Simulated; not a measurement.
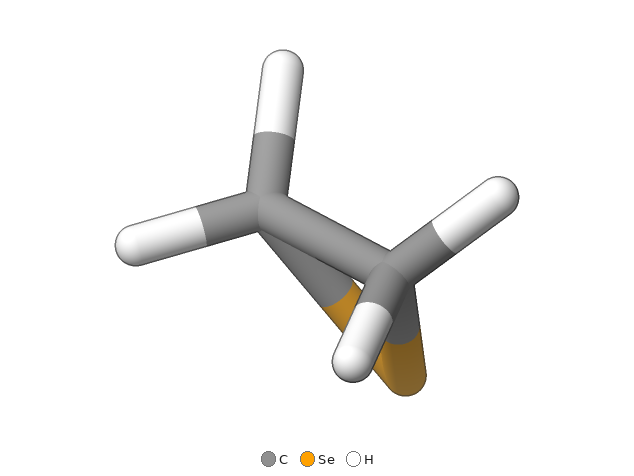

Geometry: relaxed with PBE0-D4/def2-TZVP with one coordinate held away from its value at the minimum. Method: RKS PBE0-D4/def2-TZVP.

Predict the main results.

The species is C₂H₄Se (`C1C[Se]1`).
- dipole moment: 1.95 D
- dispersion correction: −9.5 kJ/mol

Cost: the run behind this (7 atoms in its input) took 14 s (wall time) on 2 threads (processor not recorded). The program was a development build.
